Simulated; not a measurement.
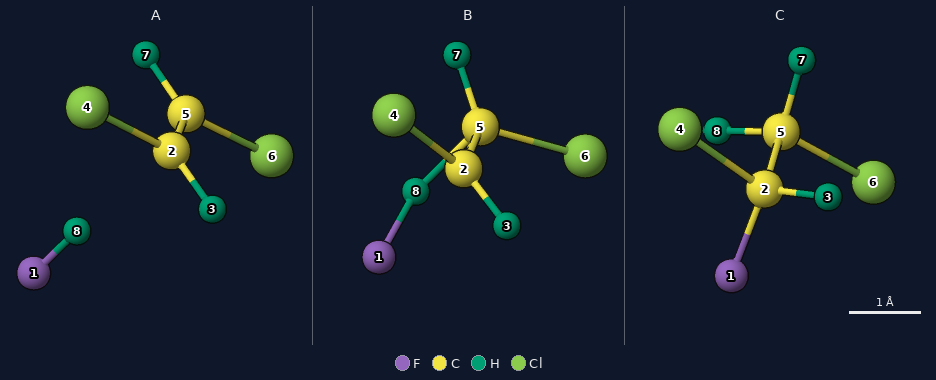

Three geometries of C2H3Cl2F: a saddle point and the two minima that it joins, in shuffled order. A ball-and-stick model, seen from a free direction. Sticks join atoms that are closer than about 1.2 times the sum of their covalent radii (a little more with hydrogen).

Stationary points at PBE0-D4/def2-TZVP, single-point energies with CCSD(T)/CBS, B3LYP-D4, PBE-QIDH, wB97X-V (def2-TZVPP where no basis is named). The energies are electronic, without zero-point or thermal terms, and both ends are the minima reached downhill from the saddle, with any fragments still in contact. CCSD(T)/CBS stands for a frozen-core estimate: MP2 correlation extrapolated from def2-TZVPP and def2-QZVPP, CCSD(T) minus MP2 from the smaller set.

Which frame is the transition state, what reaction does it lead through, and what barrier is to be expected?

Frame B is the saddle point. Counted by bonded pieces, C holds C₂H₃Cl₂F and A holds C₂H₂Cl₂ + HF. From C over the saddle to A, a bond forms: F1–H8 (2.58 → 1.27 → 0.93 Å). Bonds break: F1–C2 (1.35 → 1.92 → 3.18 Å), C5–H8 (1.09 → 1.32 → 2.28 Å). The saddle has one imaginary mode, 1840i cm⁻¹. With CCSD(T)/CBS the barrier is 3.04 eV from C and 2.43 eV from A, and A lies 0.61 eV above C.

```tsv
level	barrier from C (eV)	barrier from A (eV)	A less C (eV)
CCSD(T)/CBS	3.04	2.43	0.61
B3LYP-D4	2.82	2.23	0.60
PBE-QIDH	3.11	2.35	0.76
wB97X-V	3.05	2.22	0.83
```

Against CCSD(T)/CBS, wB97X-V comes closest on the barrier from C (+0.01 eV) and B3LYP-D4 misses most (−0.21 eV).

Time and hardware: 12 of the runs behind this (inputs of 8 atoms) took 1.6 to 84 s of wall time each (median 3.9 s), on 4 threads (processor not recorded). Among them: B3LYP-D4/def2-TZVPP (3 runs), 1.6 to 1.9 s each; wB97X-V/def2-TZVPP (3 runs), 4.1 to 4.9 s each; PBE0-D4/def2-TZVP vibrational analysis (3 runs), 78 to 84 s each. The times give a sense of scale, and aren't a controlled comparison. The program was a development build.
